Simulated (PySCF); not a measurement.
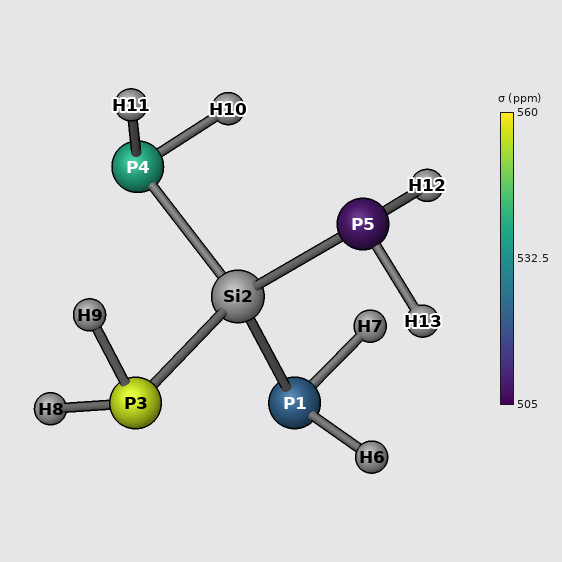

Atoms are coloured by their isotropic NMR shieldings (P only, the others grey). The computed structure is the end point of a PBE0-D3(BJ)/def2-SVP optimisation. No frequency run is at hand to confirm it as a minimum. Method: GIAO ωB97X-D/pcSseg-2 NMR shielding, non-relativistic, gas phase (PySCF 2.14.0).

Give the isotropic NMR shieldings of the P atoms atom by atom.

```csv
atom,σ (ppm)
P1,522.4
P3,555.5
P4,538.6
P5,508.4
```

Timing: the wB97X-D/pcSseg-2 NMR shielding run behind this (13 atoms in its input) took 78 s on one thread (processor not recorded).
